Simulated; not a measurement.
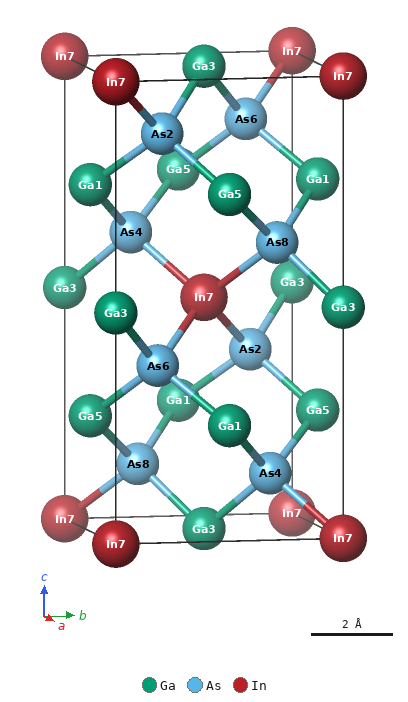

**Figure 1.** The structure (ball-and-stick view of the cell 2 times as large as that of the calculation, set on its symmetry axes, seen slightly off an axis; atoms are numbered from 1 in the order of the input). An atom can appear more than once, as a periodic image. Near neighbours in the periodic cell (some may lie outside the picture): Ga has 4 As at 2.45 to 2.47 Å; As has 3 Ga at 2.45 to 2.47 Å and 1 In at 2.62 Å; In has 4 As at 2.62 Å.

## Single-point calculation, with input and output: InGa3As4

- system: InGa3As4 (8 atoms in the cell)
- method: DFT, PBE, plane waves, PAW, no spin polarisation

The structure was built on a prototype by a generator; it need not be a known phase. The geometry comes from this level: r2SCAN. It belongs to a series of runs on one base structure; here: low cutoff and coarse mesh. Figures and captions count atoms from 1; the log counts them from 0 in places.

### Output
```
Warning: basis.ecutwfc = 260 eV is below the records' recommended 420 eV, and the density's cutoff is lower with it unless basis.ecutrho_ratio is high enough to keep the records' density cutoff: compare with a run at a higher cutoff
scf.n_extra_bands = 6 over 56 filled bands (N_el = 112.0): the run solves 62 bands
Engine: dft, aarch64-unknown-linux-gnu
Pseudopotentials: kind: paw
Pseudopotential: Ga, paw, valence charge 13, recommended cutoff 420 eV (normal), Ga.paw
Pseudopotential: As, paw, valence charge 15, recommended cutoff 420 eV (normal), As.paw
Pseudopotential: In, paw, valence charge 13, recommended cutoff 420 eV (normal), In.paw
Functional definition: PBE
  parameter kappa = 0.804
  parameter beta = 0.06672455060314922
  exchange = pbe_x(kappa = kappa, mu = beta*pi^2/3)
  correlation = pbe_c(beta = beta)
Crystal: 8 atoms, lattice volume = 192.733 Å³
Basis set: ecut = 260 eV, 1847 PW (Γ), exchange–correlation on 80×80×80 points (8 copies of the dense FFT grid, shifted against one another)
Bands: 62, of which v1, the nominal top of the filled ones, is band 56 counted from 1 (55 counted from 0)
Symmetry: 8 space group operations
Space group: I-42m (ITA 121), of the structure as read, at distance tolerance 5.8e-5 Å
k-points: 4 of 8
Non-local potential: Ga, projectors of the file, l = 0: 2, l = 1: 2, l = 2: 3, l = 3: 1
Non-local potential: As, projectors of the file, l = 0: 2, l = 1: 2, l = 2: 3, l = 3: 1
Non-local potential: In, projectors of the file, l = 0: 2, l = 1: 2, l = 2: 2, l = 3: 2
PAW form: soft (Blöchl's): semilocal exchange-correlation on the pseudo side does not see the compensation charge
PAW one-centre angular grid: Ga, 590 points (default); XC on 64 Gauss nodes
PAW one-centre angular grid: As, 590 points (default); XC on 64 Gauss nodes
PAW one-centre angular grid: In, 590 points (default); XC on 64 Gauss nodes
Initial density: superposition of atomic densities (neutral atoms: chi_scale 0, normalization atom), corrected by the library's trained network
Initial wavefunctions: pseudopotential atomic-orbital guess
Functional: x = pbe(κ = 0.804, μ = 0.2195149727645171), c = pbe(β = 0.06672455060314922)
SCF iter   1: F=—  HF=-36369.226876 eV  |F-HF|=—  |Δ(HF+E_count)|=         —  Δρ=6.47e-3  dr2=3.23e-2  ethr=1.77e-3  ⟨swp⟩=5.2  Hψ=828  notcnv=0
preconditioner: auto → LDOS  [insulator: Δε(μ)=0.129 eV  Ē_g=13.217 eV  σ=0.020 eV  W_gap=0.92  n_scr=60 (ndim 8)  ℏωp=22.7 eV  f_vac=0.094  D(μ)=1.32/eV (n_scr^D=2)  ε∞_Penn≈3.9  β→1.0]
SCF iter   2: F=—  HF=-36369.247219 eV  |F-HF|=—  |Δ(HF+E_count)|=   2.03e-2  Δρ=1.84e-2  dr2=3.82e-1  ethr=2.88e-5  ⟨swp⟩=3.0  Hψ=702  notcnv=0  defer=7
SCF iter   3: F=—  HF=-36368.821255 eV  |F-HF|=—  |Δ(HF+E_count)|=   4.26e-1  Δρ=1.68e-3  dr2=4.18e-3  ethr=2.88e-5  ⟨swp⟩=3.0  Hψ=643  notcnv=0  defer=7
SCF iter   4: F=—  HF=-36368.815057 eV  |F-HF|=—  |Δ(HF+E_count)|=   6.20e-3  Δρ=4.96e-4  dr2=4.75e-4  ethr=3.73e-6  ⟨swp⟩=2.0  Hψ=402  notcnv=0  defer=7
SCF iter   5: F=—  HF=-36368.814640 eV  |F-HF|=—  |Δ(HF+E_count)|=   4.17e-4  Δρ=7.71e-5  dr2=5.98e-6  ethr=4.24e-7  ⟨swp⟩=2.0  Hψ=465  notcnv=0  defer=7
SCF iter   6: F=—  HF=-36368.814647 eV  |F-HF|=—  |Δ(HF+E_count)|=   7.16e-6  Δρ=7.68e-6  dr2=2.69e-7  ethr=5.34e-9  ⟨swp⟩=2.0  Hψ=473  notcnv=0  defer=7
SCF iter   7: F=-36368.814647 eV  HF=-36368.814647 eV  |F-HF|=2.81e-8  |Δ(HF+E_count)|=   1.65e-8  Δρ=3.01e-6  dr2=4.48e-8  ethr=8.93e-11  ⟨swp⟩=7.8  Hψ=895  notcnv=0
SCF 1 converged in 7 iterations: F = -36368.814647 eV  dr2 = 4.48e-8
  greatest PAW one-centre occupation: 0.999 electrons in one spin orbital (limit 2), on the As atom at site 1 (counted from 0), in its partial waves of l = 2
```

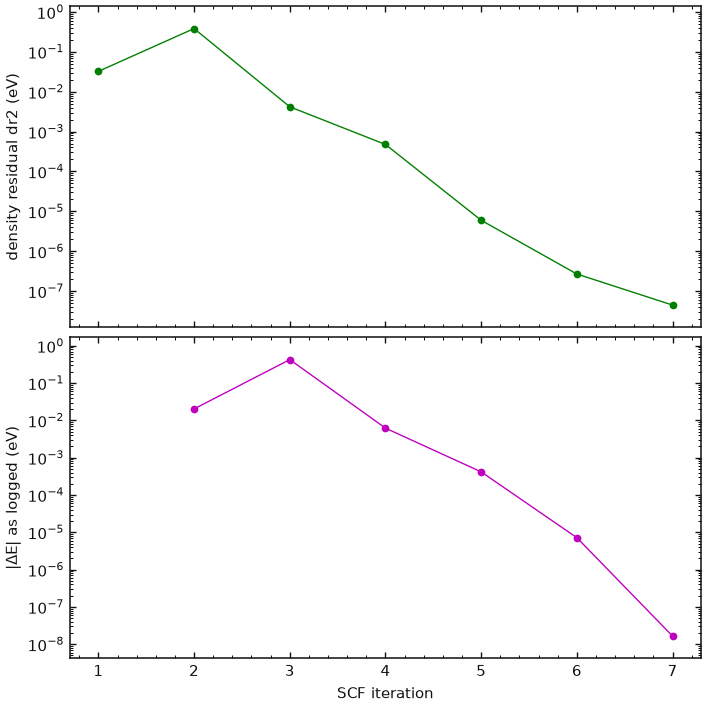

**Figure 2.** Convergence of the self-consistent field: density residual dr2 and size of the energy change against the SCF iteration. The residual comes down, with one marked jump up, by a factor of about 10, at step 2.

```
NSCF: frozen V_eff on 9 k-points
SCF converged after 7 iterations
Free energy (F): -36368.814647 eV
Harris-Foulkes:  -36368.814647 eV  (|F-HF|=2.81e-8)
Internal energy: -36368.811969 eV  (E = F + TS)
E sigma→0 (E₀):  -36368.813308 eV
Entropy (-TS):   -0.002678 eV (-0.335 meV/atom)
Fermi energy:    8.027930 eV
--- Per-component energies (eV) ---
  E_band       = -1310.168147
  E_kinetic    = 1011.056419
  E_local      = -15174.214637  (includes V_loc(G=0)·N_el)
  E_nonlocal   = -974.888684
  E_hartree    = 7588.770461
  E_xc         = -738.907672
  E_vxc        = -589.600133  (∫ρ·V_xc dr)
  E_paw        = -17530.826479  (= ΣΔE_a)
  E_vpaw       = -760.008577  (= ΣTr[D̂ρ^β])
  E_aug_tail   = -0.051665  (compensation charges beyond the density's cutoff)
  E_ewald      = -10549.749712
  E_smearing   = -0.002678  (= −TS)
  E_closure    = -0.000000  (closes the sum)
  Σ components = -36368.814647   (vs F -36368.814647, Δ=0.00e0)
--- Forces (eV/Å), atoms counted from 1 ---
  atom   1  Ga     0.00000000     0.00000000     0.00000000
  atom   2  As     0.02048790    -0.02048790    -0.04850726
  atom   3  Ga    -0.00000000     0.00000000     0.00000000
  atom   4  As     0.02048790     0.02048790     0.04850726
  atom   5  Ga     0.00000000     0.00000000     0.00000000
  atom   6  As    -0.02048790     0.02048790    -0.04850726
  atom   7  In     0.00000000     0.00000000     0.00000000
  atom   8  As    -0.02048790    -0.02048790     0.04850726
  max |Σ_I F_I| component: 0.00e0 eV/Å
--- Stress (GPa, compression-positive) ---
        2.132780       0.000000       0.000000
        0.000000       2.132780      -0.000000
        0.000000       0.000000       1.264359
  P = ⅓ Tr σ = 1.8433 GPa (18.433 kbar)
--- Band table (eV) ---
  k-point 0: bands = ["-27.7432", "-27.7403", "-27.7388", "-27.7380", "-27.7379", "-27.7379", "-27.7375", "-27.7348", "-27.7348", "-27.7333", "-27.7333", "-27.7326", "-27.7321", "-27.7321", "-27.7290", "-27.7273", "-27.7268", "-27.7268", "-27.7245", "-27.7213", "-7.6268", "-7.6244", "-7.6244", "-7.5653", "-7.5653", "-7.5408", "-7.5347", "-7.5320", "-7.5237", "-7.5129", "-7.5129", "-7.5123", "-7.4915", "-7.4651", "-7.4496", "-6.6313", "-6.6313", "-6.6219", "-6.5165", "-6.5101", "-4.4754", "-2.1716", "-2.1166", "-2.1166", "1.1982", "1.3275", "2.1289", "4.5808", "4.6692", "4.7506", "4.7506", "5.4541", "5.4541", "7.9151", "7.9587", "7.9587", "8.0814", "9.4675", "9.7001", "11.7309", "11.7309", "11.7683"]
  k-point 1: bands = ["-27.7491", "-27.7452", "-27.7440", "-27.7432", "-27.7431", "-27.7412", "-27.7405", "-27.7390", "-27.7381", "-27.7356", "-27.7354", "-27.7321", "-27.7304", "-27.7294", "-27.7256", "-27.7238", "-27.7221", "-27.7218", "-27.7212", "-27.7210", "-7.6331", "-7.6148", "-7.6099", "-7.5959", "-7.5770", "-7.5696", "-7.5460", "-7.5438", "-7.5247", "-7.5192", "-7.5051", "-7.4958", "-7.4878", "-7.4528", "-7.4511", "-6.6461", "-6.6412", "-6.6384", "-6.5142", "-6.4999", "-3.0020", "-2.9567", "-2.8427", "-2.7765", "1.5169", "1.6521", "2.3640", "2.6804", "4.7222", "4.8549", "6.6103", "6.7112", "6.7793", "6.8749", "7.0613", "7.0651", "8.7285", "9.0197", "10.3182", "10.8739", "12.4607", "12.5970"]
  k-point 2: bands = ["-27.7430", "-27.7426", "-27.7416", "-27.7406", "-27.7378", "-27.7370", "-27.7362", "-27.7357", "-27.7344", "-27.7322", "-27.7318", "-27.7307", "-27.7297", "-27.7273", "-27.7266", "-27.7241", "-27.7235", "-27.7221", "-27.7204", "-27.7158", "-7.6178", "-7.6157", "-7.6044", "-7.5925", "-7.5582", "-7.5567", "-7.5351", "-7.5288", "-7.5189", "-7.5168", "-7.5049", "-7.4971", "-7.4949", "-7.4595", "-7.4464", "-6.6357", "-6.6331", "-6.6294", "-6.5167", "-6.5019", "-3.5062", "-3.3497", "-2.3791", "-2.3780", "1.5778", "2.0591", "3.3536", "3.4392", "4.3744", "4.3876", "5.5995", "5.6270", "5.6921", "6.0449", "6.7294", "6.7837", "10.6977", "11.0828", "11.1404", "11.1552", "11.3611", "11.5275"]
  k-point 3: bands = ["-27.7406", "-27.7406", "-27.7404", "-27.7404", "-27.7391", "-27.7381", "-27.7364", "-27.7364", "-27.7357", "-27.7357", "-27.7343", "-27.7307", "-27.7277", "-27.7271", "-27.7271", "-27.7240", "-27.7228", "-27.7228", "-27.7220", "-27.7079", "-7.6269", "-7.6269", "-7.6124", "-7.5640", "-7.5640", "-7.5371", "-7.5357", "-7.5267", "-7.5255", "-7.5106", "-7.5056", "-7.5056", "-7.5032", "-7.4653", "-7.4362", "-6.6318", "-6.6283", "-6.6283", "-6.5146", "-6.5070", "-3.6767", "-3.5300", "-2.1664", "-2.1664", "1.1959", "1.6442", "3.8672", "3.9825", "5.3512", "5.3956", "5.3956", "5.5449", "6.1618", "6.1618", "6.5840", "6.5840", "9.4875", "9.4875", "9.6204", "9.8213", "9.9652", "10.0225"]
```

The run was set up as follows.

### The input
```yaml
crystal:
  lattice:
    - [-2.8900440054, 2.8900440054, 5.768814128]
    - [2.8900440054, -2.8900440054, 5.768814128]
    - [2.8900440054, 2.8900440054, -5.768814128]
  atoms:
    - { symbol: Ga, position: [0.75, 0.25, 0.5] }
    - { symbol: As, position: [0.1327533347, 0.6075492544, 0.0] }
    - { symbol: Ga, position: [0.5, 0.5, 0.0] }
    - { symbol: As, position: [0.8672466653, 0.8672466653, 0.4747959198] }
    - { symbol: Ga, position: [0.25, 0.75, 0.5] }
    - { symbol: As, position: [0.6075492544, 0.1327533347, 0.0] }
    - { symbol: In, position: [0.0, 0.0, 0.0] }
    - { symbol: As, position: [0.3924507456, 0.3924507456, 0.5252040802] }
kpoints:
  mp_grid: { grid: [2, 2, 2] }
  band_path:
    path:
      - [0.0, 0.0, 0.0]
      - [0.0, 0.0, 0.5]
      - [0.25, 0.25, 0.25]
      - [0.0, 0.5, 0.0]
      - [0.5, 0.5, -0.5]
      - [0.3127445238, 0.6872554762, -0.3127445238]
      - [-0.3127445238, 0.3127445238, 0.3127445238]
      - [-0.1254890476, 0.1254890476, 0.5]
      - [0.5, 0.5, -0.1254890476]
    npoints: 1
hamiltonian:
  xc: pbe
scf:
  occupations: { method: fermi_dirac, width: 0.02 }
  n_extra_bands: 6
output:
  forces: true
  stress: true
  eigenvalues: true
basis:
  ecutwfc: 260
```

Launched with:
```bash
dft run input.yaml --threads 2 --pin off --max-ram 3686MiB --backend cpu --events-out ev --progress --plain --runs-dir out
```

### Summary

- outcome: converged
- space group (tolerance 0.01 Å): I-42m (121)
- electrons treated: 112
- free energy: −36368.8146 eV
- Fermi energy: 8.028 eV
- band gap: 0.12 eV
- pressure: 1.84 GPa
- largest force (length of the vector): 0.057 eV/Å
- hardware: 2 threads of Arm Neoverse V2, 24 GiB of memory available, shared host
- wall time: 2.7 s (CPU time 5.2 s)
- peak memory: 0.4 GiB

The program warns: the cutoff is below the recommended one. The k-point mesh is coarse for a cell of this size, so the results may not be converged.
